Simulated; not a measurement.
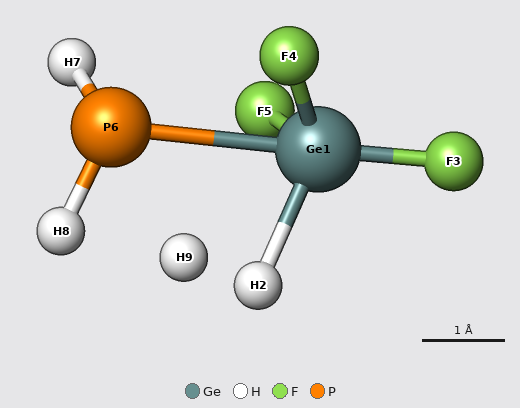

*The structure as given in the input (ball-and-stick view, seen at a tilt; atoms are numbered from 1 in the order of the input). Sticks mark near contacts.*

Bond lengths as drawn: F–Ge 1.68 Å, Ge–H 1.90 Å, Ge–P 2.57 Å and H–P 1.42 Å.

Run report: GePH₄F₃, geometry relaxation

System: GePH₄F₃.
Method: RKS PBE0-D4/def2-SVP.

The input holds or restrains some coordinates. It belongs to a series of runs on one base structure; here: pulled along the bonds that form and break, towards end B. Figures and captions count atoms from 1; the log counts them from 0 in places.

Input:
```yaml
crystal:
  periodic: [false, false, false]
  atoms:
    - { symbol: Ge, position_ang: [0.0, 0.0, 0.0] }
    - { symbol: H, position_ang: [0.0, 0.0, 1.9] }
    - { symbol: F, position_ang: [1.5842, 0.0, -0.5594] }
    - { symbol: F, position_ang: [-0.7913, 1.3709, -0.5594] }
    - { symbol: F, position_ang: [-0.7913, -1.3709, -0.5594] }
    - { symbol: P, position_ang: [-2.4389, 0.0, 0.8104] }
    - { symbol: H, position_ang: [-3.2053, -0.8853, 0.0071] }
    - { symbol: H, position_ang: [-2.4887, -0.4268, 2.1638] }
    - { symbol: H, position_ang: [-0.9745, 0.0, 1.9571] }
basis:
  gaussian: { orbitals: def2-SVP }
hamiltonian:
  xc: pbe0
  dispersion: d4
relax:
  f_tol: 0.15
  max_steps: 25
  restrain:
    - { distance: [0, 5], at: 2.27, k: 30.0 }
    - { distance: [8, 1], at: 0.66, k: 30.0 }
    - { distance: [0, 1], at: 2.75, k: 30.0 }
    - { distance: [8, 5], at: 2.62, k: 30.0 }
output:
  orbitals: {}
```

Machine: 4 threads of Intel Xeon @ 3.00GHz (Skylake/Cascade Lake), 12 GiB of memory available, shared host.

Launched with:
```bash
dft run input.yaml --threads 4 --pin off --max-ram 5120MiB --backend cpu --events-out ev --progress --plain --runs-dir out
```

The program's output:
```
The last accepted step is kept in [file] (removed where the run ends without a failure and the disk answers)
Engine: dft, x86_64-unknown-linux-gnu
Functional definition: PBE0
  parameter a = 0.25
  parameter kappa = 0.804
  parameter beta = 0.06672455060314922
  exchange = (1 - a)*pbe_x(kappa = kappa, mu = beta*pi^2/3) + a*exact_x
  correlation = pbe_c(beta = beta)
1155 factors; integrals over basis functions are off by at most 5.2e-4 eV
mean field evaluation 1: about -73978.9573 eV, gradient 5.3e1 eV
mean field evaluation 2: about -73956.5660 eV, gradient 1.0e2 eV
mean field evaluation 4: about -73984.1010 eV, gradient 4.4e0 eV
mean field evaluation 8: about -73984.2359 eV, gradient 4.2e-1 eV
mean field evaluation 16: about -73984.2592 eV, gradient 4.5e-4 eV
mean field -73984.25920792 eV, -2718.8713775590 hartree, gradient 4.9e-5 eV, S^2 0.000000; 0 other end points of the search recorded, 0 dependent functions left out
the calculation of the forces begins
reference -73984.25923251 eV, -2718.8713784626 hartree; 39, 39 occupied and 73, 73 virtual orbitals, 1155 factors
relax step   1: F+E_penalty+E_count = -73984.43601151 eV  Δ(F+E_penalty+E_count) = +0.000e0 eV  max|allowed force component| = 3.554e0 eV/Å  E_restraint = 22.35240596 eV  max|allowed force component, restraints' pulls added| = 2.700e1 eV/Å  Δτ_max = 0.0000 Å  (32 SCF iters, accepted)
  distance Ge 0 - P 5 = 2.5700 Å
  distance H 8 - H 1 = 0.9762 Å
  distance Ge 0 - H 1 = 1.9000 Å
  distance H 8 - P 5 = 1.8599 Å
these checks for a lower state are left out or cut short: starts, cluster_reference, orbital_swaps, neighbouring_geometries, increment
1155 factors; integrals over basis functions are off by at most 3.5e-4 eV
mean field -73985.42644452 eV, -2718.9142727128 hartree, gradient 2.5e-5 eV, S^2 0.000000; 0 other end points of the search recorded, 0 dependent functions left out
[... from here on the field's lines of each further geometry are left out, up to the last ...]
relax step   2: F+E_penalty+E_count = -73985.60196791 eV  Δ(F+E_penalty+E_count) = -1.166e0 eV  max|allowed force component| = 3.585e0 eV/Å  E_restraint = 9.54527088 eV  max|allowed force component, restraints' pulls added| = 1.756e1 eV/Å  Δτ_max = 0.1947 Å  (41 SCF iters, accepted)
relax step   3: F+E_penalty+E_count = -73986.23594932 eV  Δ(F+E_penalty+E_count) = -6.340e-1 eV  max|allowed force component| = 5.348e0 eV/Å  E_restraint = 2.49083305 eV  max|allowed force component, restraints' pulls added| = 9.470e0 eV/Å  Δτ_max = 0.1946 Å  (30 SCF iters, accepted)
relax step   4: F+E_penalty+E_count = -73987.79568032 eV  Δ(F+E_penalty+E_count) = -1.560e0 eV  max|allowed force component| = 4.327e0 eV/Å  E_restraint = 0.32256060 eV  max|allowed force component, restraints' pulls added| = 4.321e0 eV/Å  Δτ_max = 0.1947 Å  (36 SCF iters, accepted)
relax step   5: F+E_penalty+E_count = -73988.87206000 eV  Δ(F+E_penalty+E_count) = -1.076e0 eV  max|allowed force component| = 2.418e0 eV/Å  E_restraint = 0.05451010 eV  max|allowed force component, restraints' pulls added| = 1.288e0 eV/Å  Δτ_max = 0.1945 Å  (35 SCF iters, accepted)
relax step   6: F+E_penalty+E_count = -73989.29510613 eV  Δ(F+E_penalty+E_count) = -4.230e-1 eV  max|allowed force component| = 1.638e0 eV/Å  E_restraint = 0.08094093 eV  max|allowed force component, restraints' pulls added| = 1.246e0 eV/Å  Δτ_max = 0.1948 Å  (30 SCF iters, accepted)
relax step   7: F+E_penalty+E_count = -73989.61451200 eV  Δ(F+E_penalty+E_count) = -3.194e-1 eV  max|allowed force component| = 1.339e0 eV/Å  E_restraint = 0.09647961 eV  max|allowed force component, restraints' pulls added| = 1.385e0 eV/Å  Δτ_max = 0.1966 Å  (30 SCF iters, accepted)
relax step   8: F+E_penalty+E_count = -73989.87100447 eV  Δ(F+E_penalty+E_count) = -2.565e-1 eV  max|allowed force component| = 1.567e0 eV/Å  E_restraint = 0.06622786 eV  max|allowed force component, restraints' pulls added| = 8.653e-1 eV/Å  Δτ_max = 0.1999 Å  (28 SCF iters, accepted)
relax step   9: F+E_penalty+E_count = -73990.08584338 eV  Δ(F+E_penalty+E_count) = -2.148e-1 eV  max|allowed force component| = 1.442e0 eV/Å  E_restraint = 0.06694485 eV  max|allowed force component, restraints' pulls added| = 5.380e-1 eV/Å  Δτ_max = 0.1938 Å  (29 SCF iters, accepted)
relax step  10: F+E_penalty+E_count = -73990.18323149 eV  Δ(F+E_penalty+E_count) = -9.739e-2 eV  max|allowed force component| = 1.381e0 eV/Å  E_restraint = 0.06457065 eV  max|allowed force component, restraints' pulls added| = 4.845e-1 eV/Å  Δτ_max = 0.2000 Å  (27 SCF iters, accepted)
relax step  11: F+E_penalty+E_count = -73990.26091904 eV  Δ(F+E_penalty+E_count) = -7.769e-2 eV  max|allowed force component| = 1.240e0 eV/Å  E_restraint = 0.06394744 eV  max|allowed force component, restraints' pulls added| = 4.096e-1 eV/Å  Δτ_max = 0.2000 Å  (27 SCF iters, accepted)
the calculation of the forces begins
reference -73990.09598524 eV, -2719.0858751691 hartree; 39, 39 occupied and 73, 73 virtual orbitals, 1155 factors
relax step  12: F+E_penalty+E_count = -73990.26544820 eV  Δ(F+E_penalty+E_count) = -4.529e-3 eV  max|allowed force component| = 1.339e0 eV/Å  E_restraint = 0.05215806 eV  max|allowed force component, restraints' pulls added| = 4.448e-2 eV/Å  Δτ_max = 0.1574 Å  (28 SCF iters, accepted)
```

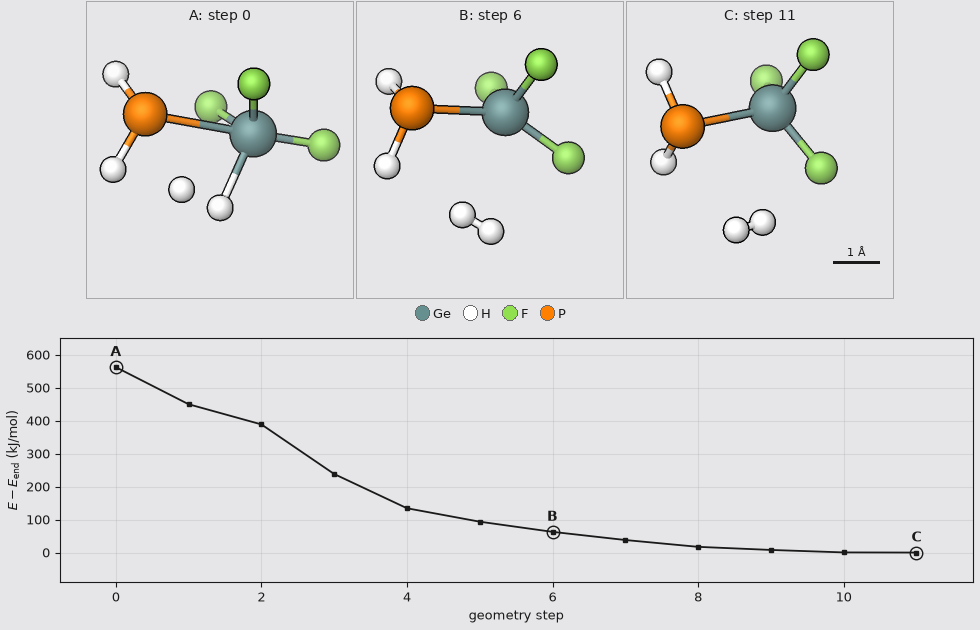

*Frames of the restrained relaxation (ball-and-stick view, seen at a tilt) above the curves, on which the letters mark them (the first geometry is step 0 here and step 1 in the log).*

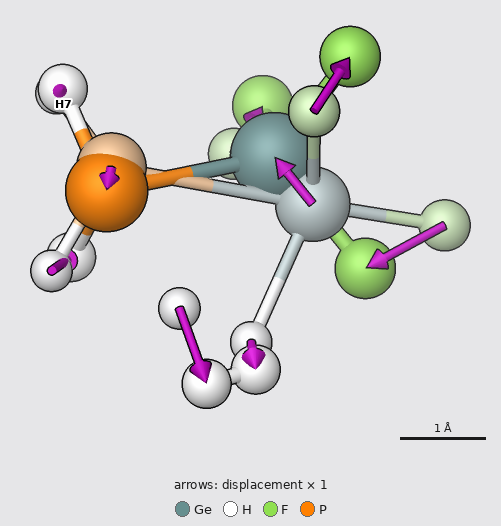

*Start (faint) and end (solid) with the displacements as pink arrows, at true length (ball-and-stick view, seen at a tilt). The two geometries are laid on each other by the best rigid fit.*

Over 11 geometry steps the energy falls by 562.5 kJ/mol. The largest force component goes from 3.6 to 1.3 eV/Å. The largest move after the best rigid fit is that of F3, 1.13 Å. Largest moves by element: F 1.13 Å, H 1.10 Å, Ge 0.73 Å, P 0.31 Å. Distances before and after: Ge1–H2 1.900 → 2.759 Å, Ge1–P6 2.570 → 2.275 Å, H2–H9 0.976 → 0.718 Å, Ge1–F3 1.680 → 1.723 Å. New bonds form: H2–H9 (0.98 → 0.72 Å). Among the angles that change: F3–Ge1–P6 178.9° → 116.9°, F5–Ge1–P6 70.0° → 114.1°, F4–Ge1–P6 70.0° → 111.2°. (Atoms are counted from 1 in the order of the input.)

```
  distance Ge 0 - P 5 = 2.2751 Å
  distance H 8 - H 1 = 0.7179 Å
  distance Ge 0 - H 1 = 2.7586 Å
  distance H 8 - P 5 = 2.6248 Å
1155 factors; integrals over basis functions are off by at most 3.5e-4 eV
mean field -73990.09596122 eV, -2719.0858742864 hartree, gradient 2.4e-5 eV, S^2 0.000000; 1 other end points of the search recorded, 0 dependent functions left out
the calculation of the forces begins
reference -73990.09598524 eV, -2719.0858751691 hartree; 39, 39 occupied and 73, 73 virtual orbitals, 1155 factors
Total energy: -73990.26547222 eV, -2719.0921037010 hartree
Atom 0 at    -0.638824    -0.084363    -0.328154 Å, force     0.025642    -0.044981    -0.376486 eV/Å
Atom 1 at     0.102036     0.277627     2.304313 Å, force     1.338570    -0.260566    -0.943570 eV/Å
Atom 2 at     0.937415    -0.131269     0.365978 Å, force     0.006592    -0.013078     0.009988 eV/Å
Atom 3 at    -0.593779     1.258592    -1.401748 Å, force    -0.005665     0.005708    -0.006961 eV/Å
Atom 4 at    -0.683775    -1.475316    -1.343013 Å, force     0.002650     0.008103     0.003352 eV/Å
Atom 5 at    -2.392710     0.071197     1.112524 Å, force    -0.248949     0.037455    -0.001068 eV/Å
Atom 6 at    -3.277287    -0.361372     0.074267 Å, force     0.001225    -0.027412    -0.014213 eV/Å
Atom 7 at    -2.152428    -1.256886     1.577454 Å, force     0.004571    -0.019482    -0.000790 eV/Å
Atom 8 at    -0.406449     0.389691     2.798579 Å, force    -1.124636     0.314252     1.329749 eV/Å
Dipole moment:    -0.542168    -0.120860     0.427376 e Å
```

Trajectory as extended XYZ (Å, eV, eV/Å), 12 frames, from step=1 to step=12:
```
9
Properties=species:S:1:pos:R:3:forces:R:3 step=1 energy=-73984.43601
Ge    0.0000    0.0000    0.0000   -1.0664   0.7482   3.5537
H     0.0000    0.0000    1.9000    1.4575   0.1450  -1.0848
F     1.5842    0.0000   -0.5594    1.2475  -0.1545  -0.6334
F    -0.7913    1.3709   -0.5594    0.8444   2.0146  -1.5192
F    -0.7913   -1.3709   -0.5594    0.9158  -2.0595  -1.1702
P    -2.4389    0.0000    0.8104   -2.3410   2.0015   1.4254
H    -3.2053   -0.8853    0.0071    0.4109  -1.0671   0.4791
H    -2.4887   -0.4268    2.1638   -1.0484  -0.0457   0.6835
H    -0.9745    0.0000    1.9571   -0.4204  -1.5825  -1.7341
9
Properties=species:S:1:pos:R:3:forces:R:3 step=2 energy=-73985.60197
Ge   -0.0701    0.0062   -0.1050   -1.5435  -0.4067   2.1560
H    -0.0121    0.0019    2.0943   -0.4381   0.1512   1.3429
F     1.5782   -0.0015   -0.5620    0.1372   0.0800   0.1744
F    -0.7961    1.4117   -0.5929    0.5696   3.4896  -2.5174
F    -0.7941   -1.4086   -0.5862    0.2366  -3.5852  -2.6678
P    -2.4913    0.0260    0.7225   -0.5488   2.0358   1.5331
H    -3.2096   -0.9093    0.0020   -0.3871  -1.2517   0.0254
H    -2.5019   -0.4179    2.1448    0.0484  -0.6826  -1.1595
H    -0.8088   -0.0205    2.0425    1.9257   0.1697   1.1130
9
Properties=species:S:1:pos:R:3:forces:R:3 step=3 energy=-73986.23595
Ge   -0.1750   -0.0035   -0.2059    0.3778  -0.3043   2.7251
H    -0.0185    0.0016    2.2682    5.3483   0.1532   1.3505
F     1.5527    0.0009   -0.5438   -1.3325   0.0255   0.3505
F    -0.7913    1.4674   -0.6393    0.5939   3.5764  -2.5671
F    -0.8000   -1.4725   -0.6429    0.2206  -3.6453  -2.6997
P    -2.4964    0.0571    0.6363   -0.4154   1.6504   3.2872
H    -3.2191   -0.9244    0.0011   -0.2197  -1.4620  -0.2572
H    -2.4880   -0.4354    2.1082   -0.0940  -0.0163  -2.0437
H    -0.6703   -0.0034    2.1782   -4.4790   0.0224  -0.1455
9
Properties=species:S:1:pos:R:3:forces:R:3 step=4 energy=-73987.79568
Ge   -0.3023   -0.0072   -0.1995    0.1283  -0.2707   0.8115
H     0.0616    0.0103    2.4454    4.3272   0.2561   1.3666
F     1.4461   -0.0025   -0.5069   -1.6288  -0.0268   0.7214
F    -0.7434    1.5398   -0.7605    0.7909   1.2709  -1.4737
F    -0.7723   -1.5429   -0.7701    0.5957  -1.3334  -1.5846
P    -2.5183    0.1076    0.6231   -0.7760   0.8636   2.5894
H    -3.1850   -0.9671    0.0129    0.2786  -0.7619  -0.0922
H    -2.5046   -0.4309    2.0397    0.0245   0.1773  -1.5807
H    -0.5875   -0.0192    2.2762   -3.7404  -0.1752  -0.7578
9
Properties=species:S:1:pos:R:3:forces:R:3 step=5 energy=-73988.87206
Ge   -0.4523   -0.0161   -0.1864    0.7476  -0.1029  -1.0325
H     0.1405    0.0312    2.5225    2.4177   0.3062   0.8743
F     1.3053   -0.0109   -0.3729   -1.2875  -0.0802   0.9227
F    -0.6704    1.5724   -0.8897    0.2990  -0.4243  -0.4524
F    -0.7098   -1.5863   -0.9147    0.2524   0.4011  -0.4114
P    -2.5778    0.1736    0.6766   -0.9267   0.0820   1.1682
H    -3.1149   -0.9917    0.0309    0.3803   0.0296   0.1123
H    -2.5044   -0.4354    1.9992    0.0921   0.0633  -0.6734
H    -0.5220   -0.0490    2.2945   -1.9749  -0.2748  -0.5078
9
Properties=species:S:1:pos:R:3:forces:R:3 step=6 energy=-73989.29511
Ge   -0.5192   -0.0117   -0.2158    1.0228  -0.0205  -0.8776
H     0.1837    0.0364    2.4616    1.6377   0.2084   0.3880
F     1.2436   -0.0257   -0.1887   -1.2459  -0.0410   0.7318
F    -0.6409    1.5560   -0.9916    0.0835  -0.6930  -0.2855
F    -0.6941   -1.5631   -1.0128    0.0496   0.6531  -0.2087
P    -2.6058    0.1971    0.7287   -0.6842  -0.0982   0.5453
H    -3.0705   -0.9893    0.0580    0.1953   0.1799   0.1098
H    -2.4840   -0.4586    2.0054    0.1531  -0.0039  -0.3614
H    -0.5187   -0.0531    2.3155   -1.2121  -0.1847  -0.0417
9
Properties=species:S:1:pos:R:3:forces:R:3 step=7 energy=-73989.61451
Ge   -0.5638   -0.0039   -0.2377    1.2226   0.0201  -0.6283
H     0.2094    0.0344    2.4029    1.0789   0.1157   0.1561
F     1.1849   -0.0361   -0.0014   -1.3394   0.0091   0.4385
F    -0.6274    1.5110   -1.1061    0.0325  -0.6864  -0.1753
F    -0.6967   -1.5148   -1.1023    0.0053   0.5953  -0.1401
P    -2.6123    0.2066    0.7752   -0.5375  -0.0833   0.2615
H    -3.0483   -0.9698    0.0747    0.0483   0.1677   0.0699
H    -2.4318   -0.4957    2.0086    0.1547  -0.0516  -0.2038
H    -0.5199   -0.0438    2.3462   -0.6653  -0.0868   0.2216
9
Properties=species:S:1:pos:R:3:forces:R:3 step=8 energy=-73989.87100
Ge   -0.5835   -0.0167   -0.2207    0.8078  -0.1363  -1.0176
H     0.2318    0.1342    2.4141    1.5667   0.1801   0.0724
F     1.1253   -0.0985    0.1255   -0.8653   0.0487   0.4060
F    -0.5974    1.4136   -1.2036   -0.0214  -0.3294   0.0246
F    -0.7264   -1.4276   -1.2243   -0.0083   0.2886   0.0279
P    -2.5930    0.1880    0.8506   -0.3926  -0.0573   0.3502
H    -3.1049   -0.8774    0.0416    0.0474   0.1241  -0.0321
H    -2.3712   -0.6809    1.9639    0.1209  -0.0079  -0.1410
H    -0.4866    0.0532    2.4130   -1.2553  -0.1106   0.3096
9
Properties=species:S:1:pos:R:3:forces:R:3 step=9 energy=-73990.08584
Ge   -0.6109   -0.0357   -0.2730    0.3867  -0.1062  -0.5453
H     0.2196    0.1865    2.3565    1.4422   0.1347  -0.2478
F     1.0357   -0.1165    0.2652   -0.4817   0.0098   0.0980
F    -0.5883    1.3662   -1.2817    0.0262  -0.1845  -0.0365
F    -0.7296   -1.4263   -1.2959    0.0532   0.1830   0.0110
P    -2.5420    0.1747    0.9245   -0.2884  -0.1535   0.1984
H    -3.1523   -0.7556    0.0153    0.0272   0.1442   0.0908
H    -2.2615   -0.8298    1.9063    0.0364   0.0044  -0.2309
H    -0.4766    0.1243    2.5431   -1.2018  -0.0318   0.6622
9
Properties=species:S:1:pos:R:3:forces:R:3 step=10 energy=-73990.18323
Ge   -0.6213   -0.0513   -0.2851    0.1867  -0.1280  -0.5342
H     0.2042    0.2443    2.3362    1.3805   0.0253  -0.4423
F     0.9986   -0.1541    0.3099   -0.2838   0.0159   0.0709
F    -0.5722    1.3361   -1.3079    0.0239  -0.0994  -0.0097
F    -0.7348   -1.4266   -1.3239    0.0472   0.1034   0.0017
P    -2.5036    0.1398    0.9862   -0.2201  -0.1299   0.1824
H    -3.2131   -0.6390    0.0106    0.0621   0.1000   0.0717
H    -2.2055   -0.9947    1.8079    0.0033   0.0295  -0.1724
H    -0.4582    0.2334    2.6263   -1.1998   0.0831   0.8319
9
Properties=species:S:1:pos:R:3:forces:R:3 step=11 energy=-73990.26092
Ge   -0.6386   -0.0670   -0.3186    0.0598  -0.0925  -0.4065
H     0.1511    0.2626    2.3086    1.2404  -0.1293  -0.6500
F     0.9416   -0.1566    0.3662   -0.0554   0.0000  -0.0081
F    -0.5684    1.2967   -1.3665    0.0117  -0.0359  -0.0045
F    -0.7091   -1.4454   -1.3521    0.0135   0.0546   0.0094
P    -2.4428    0.1098    1.0586   -0.2162  -0.1417   0.0645
H    -3.2575   -0.4985    0.0470    0.0318   0.0579   0.0372
H    -2.1492   -1.1435    1.6867   -0.0087   0.0659  -0.0884
H    -0.4329    0.3299    2.7304   -1.0768   0.2210   1.0464
9
Properties=species:S:1:pos:R:3:forces:R:3 step=12 energy=-73990.26545
Ge   -0.6388   -0.0844   -0.3282    0.0256  -0.0450  -0.3765
H     0.1020    0.2776    2.3043    1.3386  -0.2606  -0.9436
F     0.9374   -0.1313    0.3660    0.0066  -0.0131   0.0100
F    -0.5938    1.2586   -1.4017   -0.0057   0.0057  -0.0070
F    -0.6838   -1.4753   -1.3430    0.0027   0.0081   0.0034
P    -2.3927    0.0712    1.1125   -0.2489   0.0375  -0.0011
H    -3.2773   -0.3614    0.0743    0.0012  -0.0274  -0.0142
H    -2.1524   -1.2569    1.5775    0.0046  -0.0195  -0.0008
H    -0.4064    0.3897    2.7986   -1.1246   0.3143   1.3297
```

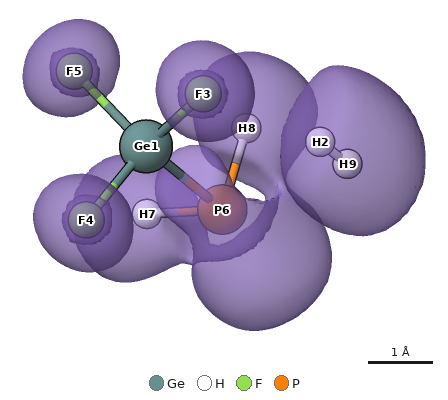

*Isosurface of the ELF at 0.75 (purple), seen from the side. Only the valence region is drawn (cores and ρ < 0.01 e/Å³ removed).*

Profiles from the grid: Ge1···H2 (2.76 Å): the ELF is only about 0 between them (a non-bonded, intermolecular contact). Ge–F (1.72 Å): the ELF peaks at about 0.80 in the valence shell of F, 0.5 Å from its nucleus, and is about 0.25 at the midpoint.

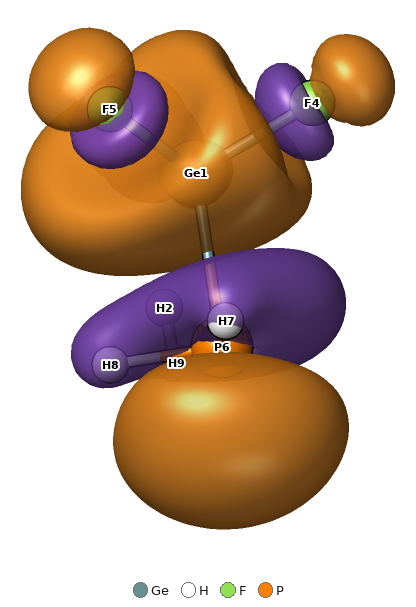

*One frontier orbital at ±0.06 Å⁻³ᐟ² (orange and purple are the two phases), seen at an oblique angle.*

The LUMO, at −1.04 eV. Its weight (Hirshfeld) is mainly on P6 (40 %), Ge1 (30 %), F5 (10 %) and F3 (10 %).

Key numbers:

- outcome: converged under the restraints of the input
- total energy: −73990.2655 eV
- mean-field energy: −73990.0960 eV
- largest force (length of the vector) at the end, held atoms and coordinates included: 1.770 eV/Å
- wall time: 23 s (CPU time 80 s)
- peak memory: 0.3 GiB
